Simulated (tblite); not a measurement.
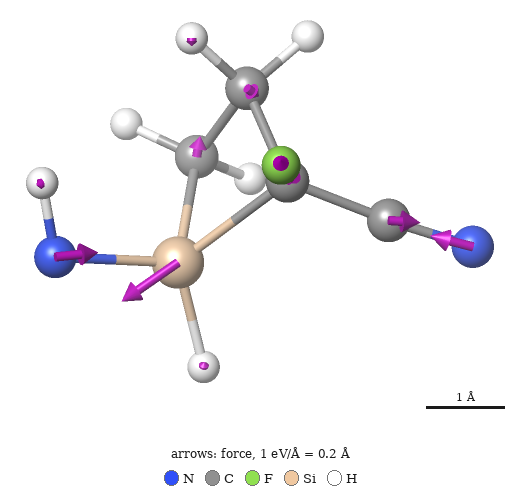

Starting geometry of C4H6FN2Si (multiplicity 2) with the computed forces as purple arrows. The picture is a ball-and-stick view, seen at a tilt.

Theory: GFN2-xTB geometry optimisation, gas phase in tblite 0.8.0. 

> Is this structure relaxed? If not, where do the atoms go?

It isn't relaxed: the largest force vector, on the Si atom, is 4.49 eV/Å. The final displacements have little in common with the starting forces (cosine between the two patterns 0.24). The F atom moves most after the best rigid fit: 1.50 Å. Largest moves by element: F 1.50 Å, N 1.17 Å, H 0.94 Å, C 0.82 Å, Si 0.66 Å. Near-neighbour distances that change, for instance: C–Si 1.913 → 3.256 Å, C–Si 2.424 → 2.865 Å, C–Si 2.799 → 3.183 Å, N–Si 1.749 → 1.608 Å. Bonds break, among them: C–Si (1.91 → 3.26 Å). Among the angles between lasting bonds that change: C–C–Si 88.6° → 112.1°, C–Si–N 111.9° → 131.6°, Si–N–H 108.6° → 127.3°. Among other motions, groups turn about C–C by about 30°. The energy falls by 22.6 kcal/mol in 134 geometry steps.

Run time: the GFN2-xTB geometry optimisation behind this (14 atoms in its input) needed 0.95 s on one thread of Arm Neoverse V1, with a peak memory of 0.18 GiB. The host was shared with other jobs.
